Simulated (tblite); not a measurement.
C₄H₈FSSi₂: geometry relaxation (part 1 of 4)

System: C₄H₈FSSi₂, multiplicity 2.
Method: GFN2-xTB geometry optimisation, gas phase (tblite 0.8.0).

It belongs to a series of runs on one base structure; here: H removed from Si.

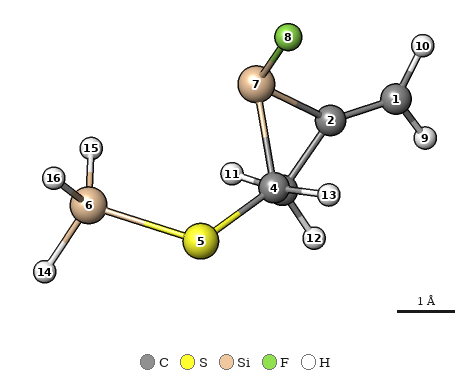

Fig. 1: The structure as given in the input (ball-and-stick view, seen at a tilt; atoms are numbered from 1 in the order of the input). Bond lengths as drawn: C–C 1.31 to 1.51 Å, C–H 1.08 to 1.13 Å, C–S 1.78 Å, C–Si 1.85 to 1.87 Å, F–Si 1.68 Å, H–Si 1.46 to 1.48 Å and S–Si 2.13 Å.

Results in brief

- outcome: converged
- total energy: −654.5266 eV
- hardware: 1 CPU thread, shared host
- wall time: 2 s
- peak memory: 0.18 GiB

Input
```
{"job": {"kind": "relax", "xc": "GFN2-xTB", "basis": "xTB"}, "charge": 0, "multiplicity": 2}
C     -3.030300     0.003300     0.062000
C     -1.718300    -0.063300     0.065400
C     -0.602300     0.939000    -0.068000
C      0.031900     0.279700     1.106300
S      1.753900     0.583100     1.448600
Si     3.119700    -0.168200    -0.005500
Si    -0.384700    -1.332200     0.251400
F     -0.684500    -2.516300     1.403800
H     -3.491200     0.988700    -0.082100
H     -3.678800    -0.850500     0.198000
H     -0.132200     0.755800    -1.058400
H     -0.964200     1.976600     0.060700
H     -0.572100     0.340800     2.062200
H      4.033700     0.924300    -0.395000
H      2.372500    -0.640000    -1.165700
H      3.939100    -1.211900     0.639900
```

The first line tells a small driver script what to run in tblite; the rest is the geometry in Å.

Command:
```bash
OMP_NUM_THREADS=1 python <driver script> task.json out
```

The program's output
```
step      E/eV     max force
  0    -653.12517    3.332
  1    -653.48218    1.648
  2    -653.72189    1.518
  3    -653.85497    1.224
  4    -653.92652    0.625
  5    -653.96945    0.569
  6    -654.02668    0.666
  7    -654.06238    0.522
  8    -654.09098    0.385
  9    -654.10346    0.261
 10    -654.11386    0.249
 11    -654.12532    0.324
 12    -654.13891    0.354
 13    -654.15291    0.278
 14    -654.16532    0.234
 15    -654.17618    0.244
 16    -654.18680    0.255
 17    -654.19910    0.294
 18    -654.21413    0.343
 19    -654.22776    0.299
 20    -654.23662    0.217
 21    -654.24314    0.192
 22    -654.24923    0.217
 23    -654.25519    0.252
 24    -654.26104    0.199
 25    -654.26688    0.176
 26    -654.27337    0.231
 27    -654.28149    0.314
 28    -654.29202    0.405
 29    -654.30420    0.387
 30    -654.31433    0.241
 31    -654.32072    0.159
 32    -654.32607    0.192
 33    -654.33245    0.234
 34    -654.34035    0.263
 35    -654.34965    0.242
 36    -654.35855    0.238
 37    -654.36554    0.229
 38    -654.37162    0.258
 39    -654.37661    0.347
 40    -654.38378    0.255
 41    -654.38997    0.192
 42    -654.39434    0.181
 43    -654.39864    0.189
 44    -654.40493    0.181
 45    -654.41255    0.292
 46    -654.41887    0.191
 47    -654.42281    0.173
 48    -654.42580    0.165
 49    -654.42900    0.190
 50    -654.43308    0.205
 51    -654.43714    0.470
 52    -654.44090    0.170
 53    -654.44545    0.134
 54    -654.45174    0.209
 55    -654.45568    0.189
 56    -654.46199    0.161
 57    -654.46719    0.216
 58    -654.47292    0.192
 59    -654.47790    0.165
 60    -654.48140    0.144
 61    -654.48440    0.195
 62    -654.48716    0.141
 63    -654.49071    0.153
 64    -654.49450    0.137
 65    -654.49886    0.170
 66    -654.50231    0.154
 67    -654.50499    0.096
 68    -654.50674    0.076
 69    -654.50765    0.075
 70    -654.50821    0.065
 71    -654.50885    0.059
 72    -654.50985    0.075
 73    -654.51089    0.069
 74    -654.51162    0.050
 75    -654.51202    0.053
 76    -654.51232    0.058
 77    -654.51274    0.065
 78    -654.51331    0.052
 79    -654.51395    0.060
 80    -654.51451    0.063
 81    -654.51497    0.049
 82    -654.51544    0.058
 83    -654.51595    0.055
 84    -654.51643    0.050
 85    -654.51678    0.036
 86    -654.51705    0.040
 87    -654.51733    0.048
 88    -654.51768    0.047
 89    -654.51805    0.048
 90    -654.51836    0.040
 91    -654.51861    0.033
 92    -654.51888    0.040
 93    -654.51920    0.049
 94    -654.51957    0.047
 95    -654.51994    0.052
 96    -654.52032    0.058
 97    -654.52078    0.054
 98    -654.52137    0.062
 99    -654.52206    0.074
100    -654.52270    0.076
101    -654.52317    0.056
102    -654.52349    0.046
103    -654.52373    0.034
104    -654.52398    0.039
105    -654.52428    0.041
106    -654.52464    0.047
107    -654.52499    0.048
108    -654.52527    0.042
109    -654.52546    0.032
110    -654.52562    0.024
111    -654.52574    0.021
112    -654.52581    0.019
113    -654.52586    0.017
114    -654.52591    0.017
115    -654.52600    0.019
116    -654.52608    0.019
117    -654.52614    0.013
118    -654.52617    0.011
119    -654.52618    0.014
120    -654.52622    0.017
121    -654.52628    0.018
122    -654.52636    0.025
123    -654.52645    0.024
124    -654.52651    0.022
125    -654.52654    0.017
126    -654.52656    0.009
```

Trajectory as extended XYZ (Å, eV, eV/Å), 50 of the 127 frames kept, from step=0 to step=126
```
16
Properties=species:S:1:pos:R:3:forces:R:3 step=0 energy=-653.12517
C    -3.0303    0.0033    0.0620   -0.4300   0.9180  -0.1780
C    -1.7183   -0.0633    0.0654   -1.1330  -0.7150  -1.9950
C    -0.6023    0.9390   -0.0680   -1.9930   1.3560  -0.1520
C     0.0319    0.2797    1.1063    1.7140  -0.1520   0.8750
S     1.7539    0.5831    1.4486    0.9930   1.0470   1.1470
Si    3.1197   -0.1682   -0.0055    0.4880  -0.1230  -0.2300
Si   -0.3847   -1.3322    0.2514   -0.5570  -3.1180   1.0340
F    -0.6845   -2.5163    1.4038    0.0590   0.3980  -0.4770
H    -3.4912    0.9887   -0.0821   -0.1090  -0.4870   0.2660
H    -3.6788   -0.8505    0.1980    0.1650   0.1870  -0.0440
H    -0.1322    0.7558   -1.0584    0.1070   0.6580   0.7890
H    -0.9642    1.9766    0.0607    0.4880  -0.2980  -0.1200
H    -0.5721    0.3408    2.0622    0.9330   0.3510  -0.9510
H     4.0337    0.9243   -0.3950   -0.3410  -0.1390   0.1310
H     2.3725   -0.6400   -1.1657   -0.0620  -0.0510   0.0360
H     3.9391   -1.2119    0.6399   -0.3210   0.1680  -0.1320
16
Properties=species:S:1:pos:R:3:forces:R:3 step=3 energy=-653.85497
C    -3.0486    0.0252    0.0501   -0.7170  -0.1480  -0.1650
C    -1.7577   -0.1115   -0.0587    1.0900  -0.1090  -0.2260
C    -0.6807    0.9442   -0.0598    0.5400  -0.3600   0.1100
C     0.1082    0.2584    1.0985   -0.1880  -0.2720  -0.6850
S     1.8238    0.6532    1.5151    0.0760   0.2160  -0.2380
Si    3.1367   -0.1708   -0.0146   -0.3050   0.1690   0.2260
Si   -0.4236   -1.4408    0.2917   -0.1430   0.7830  -0.2680
F    -0.6951   -2.5354    1.4164   -0.3530  -0.8330   0.8250
H    -3.5153    0.9861   -0.0655   -0.2020   0.1240   0.1730
H    -3.6748   -0.8360    0.1930   -0.2510   0.0100  -0.0960
H    -0.1288    0.8097   -0.9990    0.1120   0.4500   0.1270
H    -0.9500    1.9905    0.0615   -0.1650  -0.1390   0.2310
H    -0.5045    0.3654    2.0101    0.5860   0.0990  -0.1050
H     4.0149    0.9206   -0.3882    0.0390   0.1700  -0.0480
H     2.3677   -0.6432   -1.1607   -0.0800  -0.0050   0.1080
H     3.9201   -1.2066    0.6336   -0.0420  -0.1550   0.0320
16
Properties=species:S:1:pos:R:3:forces:R:3 step=5 energy=-653.96945
C    -3.0561    0.0224    0.0359    0.0890  -0.0600  -0.2280
C    -1.7516   -0.1255   -0.1004    0.0280   0.2450   0.2180
C    -0.6759    0.9342   -0.0542    0.2930   0.0670  -0.1030
C     0.1235    0.2417    1.0688    0.0330  -0.0390  -0.0560
S     1.8441    0.6820    1.5198   -0.2990   0.0110  -0.4840
Si    3.1284   -0.1634   -0.0061   -0.0570   0.1220   0.1520
Si   -0.4407   -1.4460    0.2978   -0.1220  -0.2440   0.3820
F    -0.7136   -2.5731    1.4518   -0.1550   0.0280  -0.0080
H    -3.5316    0.9917   -0.0525    0.0310  -0.1360   0.1420
H    -3.6879   -0.8341    0.1870   -0.1860   0.0060  -0.1410
H    -0.1200    0.8466   -0.9800    0.3100   0.3110  -0.3240
H    -0.9542    1.9850    0.0739   -0.1610  -0.3490   0.3110
H    -0.4576    0.3763    1.9909    0.3670  -0.0090   0.0330
H     4.0111    0.9274   -0.3886    0.0030   0.0860  -0.0390
H     2.3623   -0.6441   -1.1536   -0.0820   0.0310   0.1520
H     3.9122   -1.2122    0.6331   -0.0920  -0.0710  -0.0080
16
Properties=species:S:1:pos:R:3:forces:R:3 step=8 energy=-654.09098
C    -3.0523    0.0123   -0.0050   -0.0080   0.0800   0.0870
C    -1.7404   -0.1191   -0.1168    0.0240  -0.2010   0.1010
C    -0.6423    0.9247   -0.0696   -0.2460  -0.0120  -0.1080
C     0.1491    0.2161    1.0326    0.0360   0.0010   0.1610
S     1.8300    0.7217    1.4652    0.0860   0.1660  -0.0980
Si    3.1226   -0.1445    0.0113    0.2730  -0.0940  -0.2550
Si   -0.4779   -1.4784    0.3474   -0.0440  -0.1510   0.0090
F    -0.7585   -2.6127    1.4955   -0.1460   0.1710  -0.0140
H    -3.5436    0.9797   -0.0229    0.1370  -0.0830  -0.0890
H    -3.7184   -0.8272    0.1567    0.2200   0.0750  -0.1960
H    -0.0712    0.9300   -0.9991   -0.0020   0.0710  -0.0560
H    -0.9797    1.9395    0.1333    0.0040  -0.0500   0.2060
H    -0.3631    0.3872    1.9791   -0.1400  -0.0330   0.1430
H     4.0054    0.9440   -0.3931   -0.0150  -0.0170   0.0030
H     2.3449   -0.6394   -1.1219   -0.0740   0.0380   0.1060
H     3.8878   -1.2249    0.6308   -0.1060   0.0390  -0.0030
16
Properties=species:S:1:pos:R:3:forces:R:3 step=10 energy=-654.11386
C    -3.0484    0.0134   -0.0081    0.1230  -0.0430   0.0590
C    -1.7374   -0.1279   -0.1111    0.0340  -0.1050  -0.0520
C    -0.6469    0.9206   -0.0781    0.0500  -0.1160   0.1810
C     0.1541    0.2118    1.0349   -0.1090   0.0140  -0.0430
S     1.8311    0.7381    1.4451    0.1800   0.1080  -0.1190
Si    3.1365   -0.1456    0.0004   -0.0030   0.0100  -0.0610
Si   -0.4864   -1.4913    0.3573    0.1020   0.1340  -0.1290
F    -0.7771   -2.6096    1.5035   -0.1940   0.0070   0.1560
H    -3.5372    0.9738   -0.0231    0.0600   0.1390  -0.1140
H    -3.7120   -0.8227    0.1385    0.0730  -0.0910  -0.1160
H    -0.0625    0.9500   -1.0072   -0.1870   0.0050   0.1470
H    -0.9855    1.9269    0.1583   -0.0160  -0.0180   0.0990
H    -0.3541    0.3865    1.9864   -0.1070  -0.0350   0.0280
H     4.0046    0.9471   -0.3944    0.1030   0.0680  -0.0530
H     2.3364   -0.6363   -1.1096   -0.1070  -0.0150  -0.0300
H     3.8772   -1.2259    0.6307    0.0000  -0.0630   0.0480
16
Properties=species:S:1:pos:R:3:forces:R:3 step=13 energy=-654.15291
C    -3.0303    0.0116   -0.0074   -0.0330  -0.0900  -0.1560
C    -1.7249   -0.1547   -0.1129    0.0390   0.1910  -0.0790
C    -0.6521    0.9048   -0.0628    0.1150   0.0980   0.2330
C     0.1581    0.2068    1.0415    0.1720  -0.0200   0.0280
S     1.8532    0.7848    1.3897   -0.1880  -0.0200  -0.0300
Si    3.1612   -0.1457   -0.0288   -0.1770   0.0670   0.0970
Si   -0.4822   -1.5079    0.3644    0.1850  -0.0130   0.1320
F    -0.8430   -2.5931    1.5359   -0.1260   0.1420  -0.0160
H    -3.5102    0.9797   -0.0420    0.1170  -0.0060  -0.0380
H    -3.6899   -0.8304    0.0863   -0.1220  -0.1130  -0.0050
H    -0.0784    0.9852   -0.9959   -0.1540  -0.0790   0.1950
H    -0.9992    1.8977    0.2192   -0.0780  -0.0120  -0.0120
H    -0.3514    0.3787    2.0000    0.1280  -0.0540  -0.1240
H     4.0211    0.9619   -0.4067    0.1150  -0.0420  -0.0840
H     2.3029   -0.6335   -1.0942   -0.0250  -0.0350  -0.1200
H     3.8575   -1.2371    0.6372    0.0330  -0.0140  -0.0190
16
Properties=species:S:1:pos:R:3:forces:R:3 step=15 energy=-654.17618
C    -3.0204    0.0030   -0.0195   -0.0490  -0.0660  -0.2150
C    -1.7135   -0.1608   -0.1205    0.0280   0.0010   0.1210
C    -0.6479    0.9000   -0.0361   -0.1440   0.1110   0.0010
C     0.1725    0.2011    1.0451    0.1580  -0.0290   0.0700
S     1.8562    0.8153    1.3537   -0.1290   0.0220   0.1240
Si    3.1637   -0.1408   -0.0406   -0.0690   0.0050  -0.0030
Si   -0.4674   -1.5166    0.3771    0.0250  -0.0210   0.1210
F    -0.8954   -2.5746    1.5581   -0.0570   0.2160  -0.0970
H    -3.4857    0.9833   -0.0564    0.0990  -0.1760  -0.0020
H    -3.6847   -0.8427    0.0521   -0.0480   0.0410  -0.0190
H    -0.0989    1.0037   -0.9736    0.0490  -0.0430   0.0320
H    -1.0139    1.8795    0.2582   -0.0700   0.0920   0.0430
H    -0.3382    0.3700    1.9999    0.1630  -0.0690   0.0220
H     4.0393    0.9673   -0.4206   -0.0100  -0.2150  -0.0390
H     2.2802   -0.6341   -1.0927    0.0930   0.0070  -0.0530
H     3.8466   -1.2447    0.6393   -0.0380   0.1230  -0.1060
16
Properties=species:S:1:pos:R:3:forces:R:3 step=18 energy=-654.21413
C    -3.0043   -0.0258   -0.0718    0.0830  -0.0630   0.0110
C    -1.6926   -0.1760   -0.1085   -0.0550  -0.2220   0.1240
C    -0.6574    0.9036    0.0094   -0.0480  -0.0800  -0.0770
C     0.2071    0.1928    1.0554   -0.2230   0.1860  -0.0450
S     1.8515    0.8682    1.3158    0.3060   0.0510   0.1470
Si    3.1521   -0.1308   -0.0590   -0.0500  -0.0040  -0.0280
Si   -0.4387   -1.5234    0.4070   -0.0840   0.0710  -0.1580
F    -0.9914   -2.5121    1.5844   -0.0210   0.0700   0.0560
H    -3.4341    0.9653   -0.0834   -0.1190  -0.0490  -0.0740
H    -3.6851   -0.8582   -0.0081    0.0100   0.0270  -0.1020
H    -0.1246    1.0274   -0.9323    0.1120   0.0890  -0.0400
H    -1.0491    1.8665    0.3291    0.0160   0.0370   0.0400
H    -0.2922    0.3429    2.0114    0.0770  -0.0560   0.2830
H     4.0679    0.9398   -0.4506   -0.0620  -0.1790  -0.0300
H     2.2597   -0.6340   -1.1011    0.1090   0.0320  -0.0410
H     3.8236   -1.2373    0.6258   -0.0500   0.0900  -0.0640
16
Properties=species:S:1:pos:R:3:forces:R:3 step=21 energy=-654.24314
C    -2.9897   -0.0534   -0.1097   -0.0790   0.0210   0.1090
C    -1.6812   -0.2037   -0.0870    0.0060   0.1260  -0.1100
C    -0.6728    0.9038    0.0396    0.1020  -0.0030   0.0420
C     0.2171    0.2097    1.0700    0.0390   0.0350   0.1310
S     1.8731    0.9079    1.3076   -0.0130  -0.0800   0.0220
Si    3.1352   -0.1241   -0.0757   -0.0350  -0.0090   0.0190
Si   -0.4200   -1.5242    0.4167    0.0330   0.0210   0.0090
F    -1.0637   -2.4460    1.6035    0.0480  -0.0010   0.0680
H    -3.4060    0.9422   -0.1167   -0.1630  -0.0010  -0.1010
H    -3.6848   -0.8706   -0.0662   -0.0230  -0.1020  -0.1170
H    -0.1364    1.0492   -0.9011    0.0060   0.0930   0.0410
H    -1.0737    1.8603    0.3817    0.0000  -0.1040  -0.0620
H    -0.2500    0.3145    2.0517    0.0590   0.0420   0.1010
H     4.0856    0.8954   -0.4801    0.0330   0.0280  -0.0890
H     2.2575   -0.6308   -1.1188   -0.0130   0.0160  -0.1080
H     3.8023   -1.2214    0.6082    0.0000  -0.0810   0.0460
16
Properties=species:S:1:pos:R:3:forces:R:3 step=23 energy=-654.25519
C    -2.9915   -0.0602   -0.1109   -0.0750   0.0380  -0.0230
C    -1.6808   -0.2051   -0.0905    0.0160   0.1390  -0.0400
C    -0.6701    0.9021    0.0485    0.0010   0.0750   0.0500
C     0.2193    0.2211    1.0831    0.1350  -0.1760   0.1190
S     1.8853    0.9118    1.3150   -0.1620  -0.0760  -0.0010
Si    3.1256   -0.1234   -0.0780    0.0900  -0.0640  -0.0640
Si   -0.4166   -1.5220    0.4178    0.0130   0.0290   0.1540
F    -1.0759   -2.4284    1.6151    0.0910   0.0420  -0.0090
H    -3.4189    0.9337   -0.1347   -0.0920  -0.0730  -0.0520
H    -3.6877   -0.8813   -0.0927    0.0700  -0.0410  -0.0740
H    -0.1339    1.0663   -0.8898    0.0240   0.0150   0.0570
H    -1.0794    1.8519    0.3888   -0.0590   0.0130  -0.0050
H    -0.2287    0.3108    2.0769    0.0000   0.0880  -0.0220
H     4.0899    0.8806   -0.4961   -0.0010   0.0250  -0.0630
H     2.2603   -0.6276   -1.1345   -0.0240   0.0330  -0.0590
H     3.7954   -1.2215    0.6054   -0.0280  -0.0660   0.0330
```

Hardware used: one thread of Arm Neoverse N1. The machine was shared with other jobs.
